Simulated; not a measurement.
# Neighbours in PbO, shell by shell

PbO, cubic, space group Pm3̄m (No. 221); a = 3.124 Å. The picture shows the structure after relaxing cell and atoms with LDA.

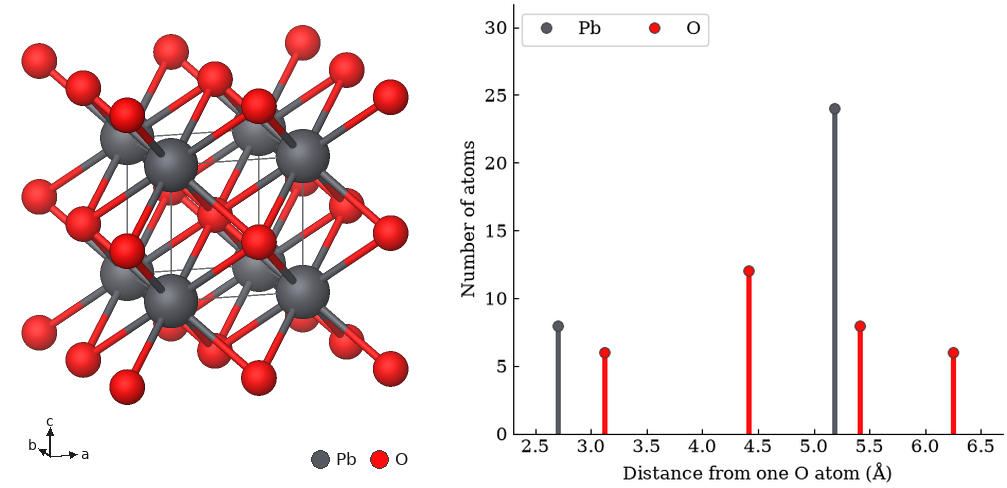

Counting outward from one O, the atoms come in shells: 8 Pb at 2.71 Å, 6 O at 3.12 Å, 12 O at 4.42 Å and 24 Pb at 5.18 Å. A pair distribution function has its peaks at these distances, each broadened by the atoms' motion. The nearest other O atoms lie 3.12 Å away, 1.15 times as far as the first shell.

| distance (Å) | element | atoms |
| --- | --- | --- |
| 2.706 | Pb | 8 |
| 3.124 | O | 6 |
| 4.418 | O | 12 |
| 5.181 | Pb | 24 |
| 5.411 | O | 8 |
| 6.248 | O | 6 |

This arrangement was built for the calculation; it isn't taken from a measured crystal.

Cost of the run (cell relaxation, LDA, PbO, 2 atoms, k-mesh 12×12×12, cutoff 420 eV): 2.3 s of wall time on 4 threads of Arm Neoverse V2, shared host.
